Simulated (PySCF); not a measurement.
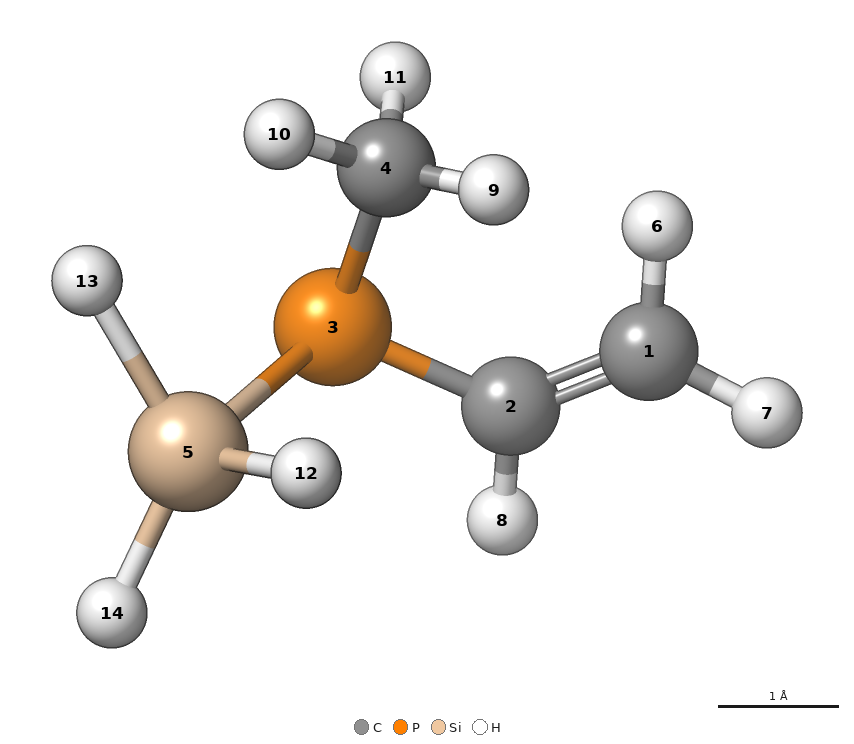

Geometry: a distorted geometry made from a computed GFN2-xTB structure, not a minimum.

What are the angles C2–C1–H6, C2–C1–H7, C1–C2–P3, C1–C2–H8, P3–C2–H8, C2–P3–C4, C2–P3–Si5, C4–P3–Si5, P3–C4–H9, P3–C4–H10, P3–C4–H11, P3–Si5–H12, P3–Si5–H13, P3–Si5–H14?

```
     angle  degrees
  C2–C1–H6    118.0
  C2–C1–H7    130.0
  C1–C2–P3    127.1
  C1–C2–H8    119.9
  P3–C2–H8    112.8
  C2–P3–C4    101.6
 C2–P3–Si5    115.5
 C4–P3–Si5     87.2
  P3–C4–H9    115.7
 P3–C4–H10    112.7
 P3–C4–H11     88.5
P3–Si5–H12    104.8
P3–Si5–H13     92.6
P3–Si5–H14    117.7
```

The PBE0/pcSseg-1 NMR shielding run behind this (14 atoms in its input) took 40 s (wall time) on one thread (processor not recorded).
